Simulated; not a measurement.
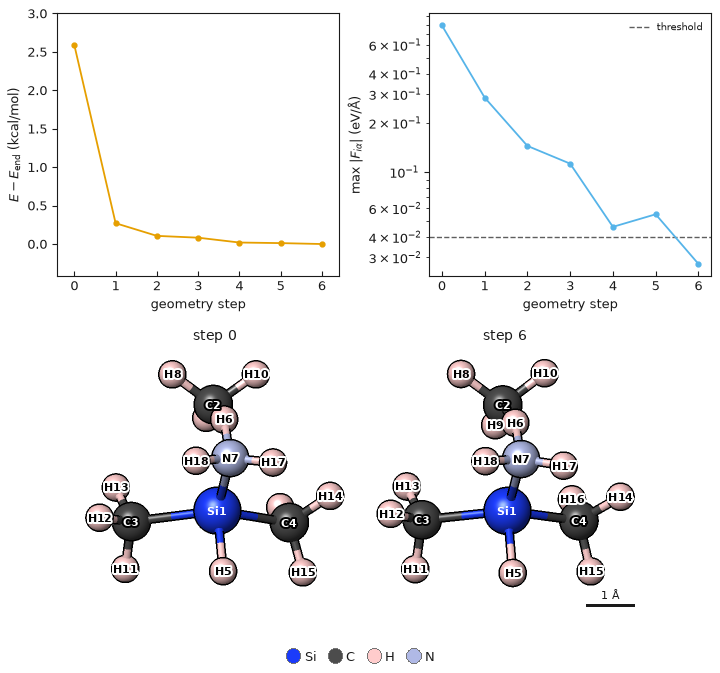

First and last geometry of a constrained relaxation of C₃H₁₃NSi, with the history of the run. A ball-and-stick model, seen at a tilt.

The reaction that was planned forms Si1–N7, C2–H6 and breaks Si1–C2, H6–N7 (atoms numbered from 1 in input order).

Theory: RKS PBE0-D4/def2-SVP. Set-up: held fixed: the distance between atoms 1 (Si) and 7 (N), the distance between atoms 2 (C) and 6 (H), the distance between atoms 1 (Si) and 2 (C), the distance between atoms 6 (H) and 7 (N), counting from 1; force threshold 0.04 eV/Å; at most 150 steps.

Read the history and describe the run.

Answer. It converged. The largest move after the best rigid fit is that of H16, 0.17 Å. Largest moves by element: H 0.17 Å, C 0.04 Å, N 0.03 Å, Si 0.01 Å. Some distances before and after: Si1–C3 1.901 → 1.883 Å, C3–H11 1.084 → 1.102 Å, Si1–H5 1.519 → 1.535 Å, C2–H10 1.094 → 1.108 Å. Bond angles that change, for instance: Si1–N7–H6 78.1° → 74.4°, H6–N7–H17 119.0° → 121.9°. After 6 geometry steps the energy has fallen by 2.59 kcal/mol. The largest force component left free by the constraints goes from 0.79 to 0.027 eV/Å. The run took roughly 50 core-seconds on a shared host.

Hardware: 4 threads of AMD EPYC 7R13. The machine was shared, and the program was a development build.
